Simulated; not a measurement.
Single-point calculation of VPS3

VPS3 (Pm-3m, 5 atoms in the cell), computed with DFT PBE, scalar-relativistic, plane waves, PAW, spin-polarised.

The structure was made by swapping elements on the sites of another compound; it need not be a known phase. It belongs to a series of runs on one base structure; here: cubic perovskite type (Pm-3m, No. 221). Figures and captions count atoms from 1; the log counts them from 0 in places.

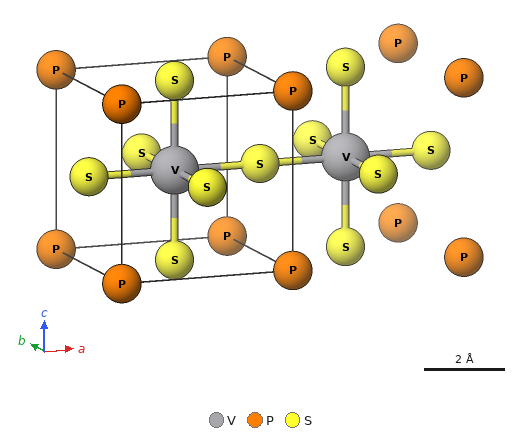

**Figure 1.** The input geometry (ball-and-stick view of the cell of the calculation, repeated 2 × 1 × 1, seen slightly off an axis). An atom can appear more than once, as a periodic image.

Input:
```yaml
crystal:
  lattice:
    - [4.6238518467, 0.0, 0.0]
    - [0.0, 4.6238518467, 0.0]
    - [0.0, 0.0, 4.6238518467]
  atoms:
    - { symbol: V, position: [0.5, 0.5, 0.5], spin: 2.0 }
    - { symbol: P, position: [0.0, 0.0, 0.0] }
    - { symbol: S, position: [0.0, 0.5, 0.5] }
    - { symbol: S, position: [0.5, 0.0, 0.5] }
    - { symbol: S, position: [0.5, 0.5, 0.0] }
basis:
  ecutwfc: 420
kpoints:
  mp_grid: { grid: [4, 4, 4] }
hamiltonian:
  xc: pbe
scf:
  occupations: { method: gaussian, width: 0.1 }
  lower_state_search: "off"
output:
  forces: true
  stress: true
  eigenvalues: true
  populations: true
magnetization:
  spin_polarized: true
```

Command:
```bash
dft run input.yaml --threads 1 --pin off --max-ram 2560MiB --backend cpu --events-out ev --progress --plain --runs-dir out
```

Output:
```
Engine: dft, aarch64-unknown-linux-gnu
Pseudopotentials: kind: paw
Pseudopotential: V, paw, valence charge 13, recommended cutoff 420 eV (normal), V.paw
Pseudopotential: P, paw, valence charge 5, recommended cutoff 420 eV (normal), P.paw
Pseudopotential: S, paw, valence charge 6, recommended cutoff 420 eV (normal), S.paw
Functional definition: PBE
  parameter kappa = 0.804
  parameter beta = 0.06672455060314922
  exchange = pbe_x(kappa = kappa, mu = beta*pi^2/3)
  correlation = pbe_c(beta = beta)
Crystal: 5 atoms, lattice volume = 98.858 Å³
Basis set: ecut = 420 eV, 1935 PW (Γ), exchange–correlation on 64×64×64 points (8 copies of the dense FFT grid, shifted against one another)
Bands: 24, of which v1, the nominal top of the filled ones, is band 18 counted from 1 (17 counted from 0)
Symmetry: 48 space group operations
Space group: Pm-3m (ITA 221), of the structure as read, at distance tolerance 4.6e-5 Å
Magnetic group: BNS 221.92 (UNI 1594), of the structure as read, at distance tolerance 4.6e-5 Å
k-points: 10 of 64
Non-local potential: V, projectors of the file, l = 0: 3, l = 1: 2, l = 2: 3, l = 3: 1
Non-local potential: P, projectors of the file, l = 0: 2, l = 1: 2, l = 2: 2
Non-local potential: S, projectors of the file, l = 0: 2, l = 1: 2, l = 2: 2
PAW form: soft (Blöchl's): semilocal exchange-correlation on the pseudo side does not see the compensation charge
PAW one-centre angular grid: V, 590 points (default); XC on 64 Gauss nodes
PAW one-centre angular grid: P, 110 points (default); XC on 64 Gauss nodes
PAW one-centre angular grid: S, 110 points (default); XC on 64 Gauss nodes
Starting moments: Σ|m| = 2 μB on 1 of 5 sites
Initial wavefunctions: pseudopotential atomic-orbital guess
Functional: x = pbe(κ = 0.804, μ = 0.2195149727645171), c = pbe(β = 0.06672455060314922)
SCF iter   1: F=—  HF=-6376.026182 eV  |F-HF|=—  |Δ(HF+E_count)|=         —  Δρ=6.10e-2 (↑6.04e-2 ↓6.10e-2)  dr2=3.75e1  dr2_m=4.39e-2  M=2.058 μB ∫|m|=2.223 μB  β_m=1.00  ethr=3.10e-3  ⟨swp⟩=7.0  Hψ=2309  notcnv=0
preconditioner: auto → Kerker (q_TF=auto, 2.306 Å⁻¹)  [metal: Δε(μ)=0.027 eV  Ē_g=6.657 eV  σ=0.100 eV  W_gap=0.15  n_scr=18 (ndim 8)  ℏωp=19.8 eV  f_vac=0.000  D(μ)=5.18/eV (n_scr^D=56)]
spin=Collinear: Kerker preconditioning applied to the charge; magnetization (m = ρ↑ − ρ↓) channel mixes plain (no charge-response kernel on spin).
SCF iter   2: F=—  HF=-6373.674911 eV  |F-HF|=—  |Δ(HF+E_count)|=    2.35e0  Δρ=7.58e-2 (↑7.58e-2 ↓2.14e-2)  dr2=8.71e0  dr2_m=1.01e0  M=0.990 μB ∫|m|=1.468 μB  β_m=0.30  ethr=3.10e-3  ⟨swp⟩=3.1  Hψ=1172  notcnv=0  defer=20
SCF iter   3: F=—  HF=-6372.847771 eV  |F-HF|=—  |Δ(HF+E_count)|=   8.27e-1  Δρ=2.04e-2 (↑1.39e-2 ↓2.04e-2)  dr2=2.60e0  dr2_m=1.00e-1  M=1.562 μB ∫|m|=2.114 μB  β_m=0.30  ethr=3.10e-3  ⟨swp⟩=2.9  Hψ=1127  notcnv=0  defer=8
SCF iter   4: F=—  HF=-6372.557854 eV  |F-HF|=—  |Δ(HF+E_count)|=   2.90e-1  Δρ=1.80e-2 (↑1.80e-2 ↓7.89e-3)  dr2=3.49e-1  dr2_m=1.11e-1  M=1.340 μB ∫|m|=2.061 μB  β_m=0.30  ethr=3.10e-3  ⟨swp⟩=2.8  Hψ=775  notcnv=0  defer=9
SCF iter   5: F=—  HF=-6372.609954 eV  |F-HF|=—  |Δ(HF+E_count)|=   5.21e-2  Δρ=1.45e-2 (↑5.21e-3 ↓1.45e-2)  dr2=9.34e-1  dr2_m=5.07e-2  M=1.571 μB ∫|m|=2.208 μB  β_m=1.00  ethr=9.68e-4  ⟨swp⟩=2.8  Hψ=909  notcnv=0  defer=13
SCF iter   6: F=—  HF=-6372.571797 eV  |F-HF|=—  |Δ(HF+E_count)|=   3.82e-2  Δρ=4.86e-3 (↑4.86e-3 ↓3.40e-3)  dr2=1.59e-2  dr2_m=1.24e-2  M=1.638 μB ∫|m|=2.405 μB  β_m=0.30  ethr=9.68e-4  ⟨swp⟩=3.0  Hψ=838  notcnv=0  defer=11
SCF iter   7: F=—  HF=-6372.581976 eV  |F-HF|=—  |Δ(HF+E_count)|=   1.02e-2  Δρ=4.39e-3 (↑4.39e-3 ↓3.08e-3)  dr2=8.69e-3  dr2_m=1.16e-2  M=1.637 μB ∫|m|=2.425 μB  β_m=0.30  ethr=4.42e-5  ⟨swp⟩=1.9  Hψ=698  notcnv=0  defer=10
Mixer restart at iter 7: flushing history
spin-set hold released at iteration 7 (site moments contracting): the magnetisation degrees of freedom join the quasi-Newton model from the next iteration; the mixer history was flushed
SCF iter   8: F=—  HF=-6372.589804 eV  |F-HF|=—  |Δ(HF+E_count)|=   7.83e-3  Δρ=3.66e-3 (↑3.36e-3 ↓3.66e-3)  dr2=2.95e-3  dr2_m=1.05e-2  M=1.638 μB ∫|m|=2.444 μB  β_m=0.65  ethr=2.42e-5  ⟨swp⟩=1.6  Hψ=537  notcnv=0  defer=10
SCF iter   9: F=—  HF=-6372.610230 eV  |F-HF|=—  |Δ(HF+E_count)|=   2.04e-2  Δρ=6.26e-3 (↑6.26e-3 ↓1.23e-3)  dr2=5.69e-2  dr2_m=9.55e-3  M=1.648 μB ∫|m|=2.467 μB  β_m=0.33  ethr=8.21e-6  ⟨swp⟩=2.2  Hψ=936  notcnv=0  defer=10  recentre
SCF iter  10: F=—  HF=-6372.607715 eV  |F-HF|=—  |Δ(HF+E_count)|=   2.51e-3  Δρ=3.20e-3 (↑1.94e-3 ↓3.20e-3)  dr2=1.08e-2  dr2_m=4.57e-3  M=1.611 μB ∫|m|=2.464 μB  β_m=0.55  ethr=8.21e-6  ⟨swp⟩=2.2  Hψ=944  notcnv=0  defer=10
SCF iter  11: F=—  HF=-6372.615353 eV  |F-HF|=—  |Δ(HF+E_count)|=   7.64e-3  Δρ=1.58e-3 (↑1.58e-3 ↓9.91e-4)  dr2=6.55e-3  dr2_m=7.67e-4  M=1.570 μB ∫|m|=2.468 μB  β_m=0.76  ethr=8.21e-6  ⟨swp⟩=2.5  Hψ=912  notcnv=0  defer=11
SCF iter  12: F=—  HF=-6372.616018 eV  |F-HF|=—  |Δ(HF+E_count)|=   6.66e-4  Δρ=3.67e-4 (↑3.67e-4 ↓2.57e-4)  dr2=2.85e-5  dr2_m=8.29e-5  M=1.566 μB ∫|m|=2.441 μB  β_m=0.88  ethr=8.21e-6  ⟨swp⟩=2.0  Hψ=705  notcnv=0  defer=10
SCF iter  13: F=—  HF=-6372.616430 eV  |F-HF|=—  |Δ(HF+E_count)|=   4.12e-4  Δρ=1.35e-4 (↑7.68e-5 ↓1.35e-4)  dr2=4.38e-5  dr2_m=6.58e-6  M=1.565 μB ∫|m|=2.426 μB  β_m=0.94  ethr=7.92e-8  ⟨swp⟩=2.9  Hψ=933  notcnv=0  defer=10
SCF iter  14: F=—  HF=-6372.616437 eV  |F-HF|=—  |Δ(HF+E_count)|=   6.75e-6  Δρ=6.57e-5 (↑6.57e-5 ↓2.87e-5)  dr2=2.28e-6  dr2_m=1.89e-6  M=1.564 μB ∫|m|=2.420 μB  β_m=0.97  ethr=7.92e-8  ⟨swp⟩=2.0  Hψ=644  notcnv=0  defer=10
SCF iter  15: F=—  HF=-6372.616438 eV  |F-HF|=—  |Δ(HF+E_count)|=   1.17e-6  Δρ=9.16e-6 (↑9.16e-6 ↓9.00e-6)  dr2=3.74e-7  dr2_m=2.67e-8  M=1.564 μB ∫|m|=2.418 μB  β_m=0.95  ethr=6.32e-9  ⟨swp⟩=2.2  Hψ=800  notcnv=0  defer=10
iter 16 did not close the SCF: its close was put off for a magnetic moment that had not settled (scf_convergence_deferred on its scf_iter line)
SCF iter  16: F=-6372.616438 eV  HF=-6372.616438 eV  |F-HF|=5.92e-9  |Δ(HF+E_count)|=   2.04e-8  Δρ=2.65e-6 (↑2.65e-6 ↓1.38e-6)  dr2=1.04e-8  dr2_m=2.77e-9  M=1.564 μB ∫|m|=2.418 μB  β_m=0.98  ethr=2.78e-10  ⟨swp⟩=6.5  Hψ=2150  notcnv=0
SCF iter  17: F=-6372.616438 eV  HF=-6372.616438 eV  |F-HF|=4.93e-10  |Δ(HF+E_count)|=   4.71e-9  Δρ=7.93e-7 (↑7.93e-7 ↓2.32e-7)  dr2=7.29e-10  dr2_m=1.95e-10  M=1.564 μB ∫|m|=2.418 μB  ethr=2.90e-11  ⟨swp⟩=1.6  Hψ=1351  notcnv=0
SCF 1 converged in 17 iterations: F = -6372.616438 eV  dr2 = 7.29e-10
  greatest PAW one-centre occupation: 1.000 electrons in one spin orbital (limit 2), on the V atom at site 0 (counted from 0), in its partial waves of l = 0
```

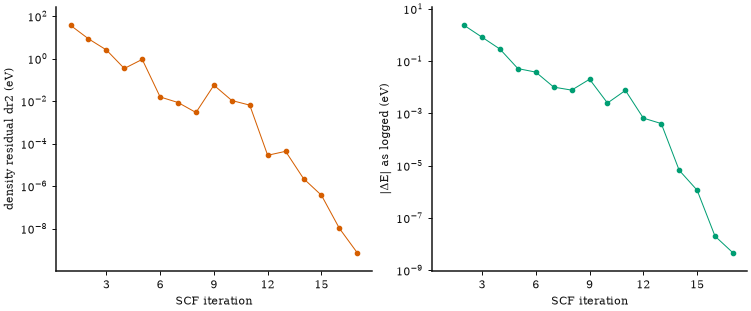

**Figure 2.** Convergence of the self-consistent field: density residual dr2 and size of the energy change against the SCF iteration. The residual falls unevenly and jumps up by a factor of two or more 2 times on the way down.

```
SCF converged after 17 iterations
Magnetization: 1.5642 μB (18.7821 up, 17.2179 down)
Absolute magnetization: 2.4171 μB (∫|ρ↑−ρ↓|, with the PAW one-centre terms)
Spin contamination: 0.1102 ħ² per cell (⟨S²⟩ above its minimum at these occupations)
Per-site moments (μB) at R_I (Å): [(0.7387927387650649, 0.9536694433818751), (0.9270360388332348, 1.3486922608514482), (-0.10360463493412078, 0.9536694433818751), (-0.10360463493412073, 0.9536694433818751), (-0.10360463493412056, 0.9536694433818751)]
Free energy (F): -6372.616438 eV
Harris-Foulkes:  -6372.616438 eV  (|F-HF|=4.93e-10)
Internal energy: -6372.607748 eV  (E = F + TS)
E sigma→0 (E₀):  -6372.612093 eV
Entropy (-TS):   -0.008690 eV (-1.738 meV/atom)
Fermi energy:    6.823971 eV
--- Per-component energies (eV) ---
  E_band       = -263.410463
  E_kinetic    = 714.595070
  E_local      = -2199.149592  (includes V_loc(G=0)·N_el)
  E_nonlocal   = 72.479407
  E_hartree    = 923.484883
  E_xc         = -476.600544
  E_vxc        = -479.755611  (∫ρ·V_xc dr)
  E_paw        = -3481.760517  (= ΣΔE_a)
  E_vpaw       = -218.551252  (= ΣTr[D̂ρ^β])
  E_aug_tail   = 0.000264  (compensation charges beyond the density's cutoff)
  E_ewald      = -1925.656719
  E_smearing   = -0.008690  (= −TS)
  E_closure    = 0.000000  (closes the sum)
  Σ components = -6372.616438   (vs F -6372.616438, Δ=0.00e0)
--- Forces (eV/Å), atoms counted from 1 ---
  atom   1  V      0.00000000    -0.00000000    -0.00000000
  atom   2  P     -0.00000000     0.00000000     0.00000000
  atom   3  S      0.00000000     0.00000000    -0.00000000
  atom   4  S      0.00000000    -0.00000000     0.00000000
  atom   5  S      0.00000000    -0.00000000     0.00000000
  max |Σ_I F_I| component: 7.10e-29 eV/Å
--- Stress (GPa, compression-positive) ---
       -3.972765      -0.000000       0.000000
       -0.000000      -3.972765       0.000000
        0.000000       0.000000      -3.972765
  P = ⅓ Tr σ = -3.9728 GPa (-39.728 kbar)
--- Band table (eV; the first three rows and the last of 20) ---
  k-point 0 ↑: bands = ["-58.3630", "-32.2112", "-32.2112", "-32.2112", "-7.1839", "-5.0488", "-5.0488", "-2.4835", "2.1486", "2.1486", "2.1486", "5.5495", "5.5495", "5.5495", "5.7242", "5.7242", "5.7242", "5.8097", "5.8097", "5.8097", "7.3554", "7.3554", "8.1930", "8.1930"]
  k-point 1 ↑: bands = ["-58.3629", "-32.2129", "-32.2111", "-32.2111", "-6.9056", "-5.2477", "-5.0278", "-2.6475", "2.2902", "2.4065", "2.4065", "4.3365", "4.3365", "4.7531", "5.3541", "5.7831", "5.7831", "5.8305", "6.7313", "6.7313", "6.9218", "7.3796", "8.0165", "8.0165"]
  k-point 2 ↑: bands = ["-58.3629", "-32.2147", "-32.2111", "-32.2111", "-6.4396", "-5.6797", "-5.0065", "-2.7118", "2.0860", "3.0645", "3.0645", "3.2654", "3.2654", "5.0423", "5.1755", "5.6789", "5.8515", "6.1971", "6.1971", "6.4315", "6.4315", "7.3943", "8.2263", "8.2263"]
  k-point 9 ↓: bands = ["-57.5307", "-31.3934", "-31.3934", "-31.3934", "-5.4380", "-5.4380", "-5.4380", "-1.7924", "0.5736", "1.6674", "1.6674", "1.6674", "2.8216", "2.8216", "7.0432", "7.0432", "7.0432", "7.5708", "7.5708", "7.5708", "9.7536", "9.7536", "9.7536", "12.2731"]
--- Löwdin populations: 5 sites ---
  site symbol       q [e]    m [muB]
     0      V     12.3456     0.9218
     1      P      4.8327     1.1680
     2      S      6.2056    -0.1807
     3      S      6.2056    -0.1807
     4      S      6.2056    -0.1807
  spilling = 0.005696 (of n_electrons = 36.000000)
```

File populations.tsv:
```
# site	symbol	l	j	q_up	q_dn
# orbitals = lowdin
# n_electrons = 36.000000
# spilling = 0.005696
0	V	0_3S	-	0.995209	0.995332
0	V	0_4S	-	0.258172	0.250153
0	V	1_3P	-	2.995788	2.996065
0	V	2_3D	-	2.384523	1.470345
1	P	0_3S	-	0.988253	0.989302
1	P	1_3P	-	2.012066	0.843029
2	S	0_3S	-	0.906430	0.907756
2	S	1_3P	-	2.105983	2.285394
3	S	0_3S	-	0.906430	0.907756
3	S	1_3P	-	2.105983	2.285394
4	S	0_3S	-	0.906430	0.907756
4	S	1_3P	-	2.105983	2.285394
```

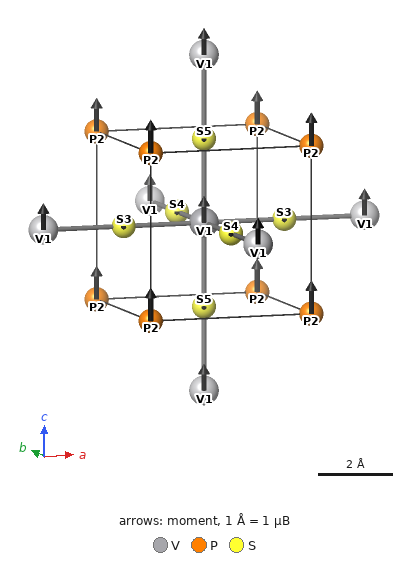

**Figure 3.** Magnetic moments of the sites as black arrows (ball-and-stick view of the cell of the calculation, seen slightly off an axis; neighbours outside the cell are drawn fainter; atoms are numbered from 1 in the order of the input); small moments hardly show. The run is collinear, so the axis drawn is arbitrary. Site moments: P2 (0.93 μB); V1 (0.74 μB); all 3 S atoms (−0.10 μB). They are counted near the atoms and needn't add up to the moment of the cell.

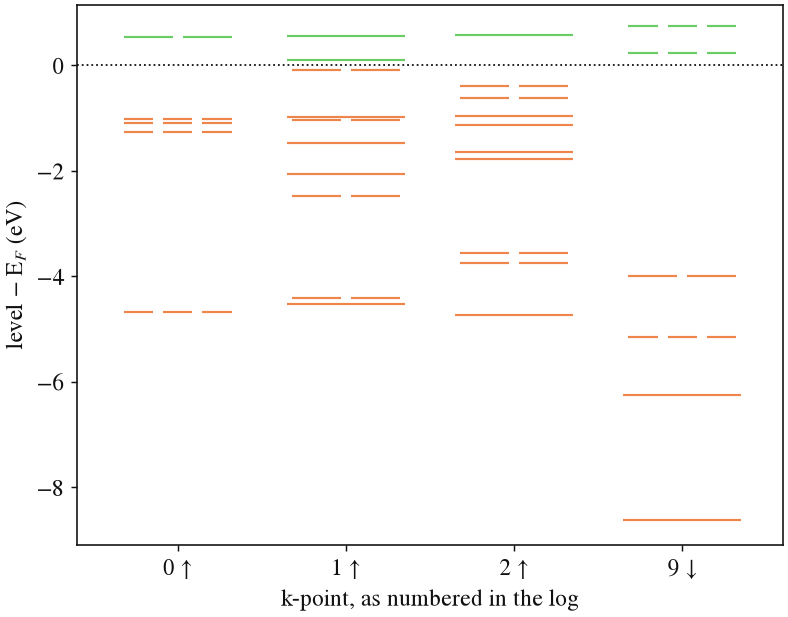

**Figure 4.** Kohn–Sham levels near the Fermi level (dotted) at the few k-points that the log prints; levels within 0.02 eV of each other stand side by side. The system is metallic on the full mesh.

Summary:

- outcome: converged
- space group (tolerance 0.01 Å): Pm-3m (221)
- electrons treated: 36
- free energy: −6372.6164 eV
- Fermi energy: 6.824 eV
- gap on the k-point mesh: none (metallic)
- net moment of the cell: 1.56 μB
- integrated absolute moment: 2.42 μB
- pressure: −3.97 GPa
- largest force (length of the vector): under 0.001 eV/Å
- hardware: 1 thread of Arm Neoverse V1, 24 GiB of memory available, shared host
- wall time: 6.2 s
- peak memory: 0.36 GiB
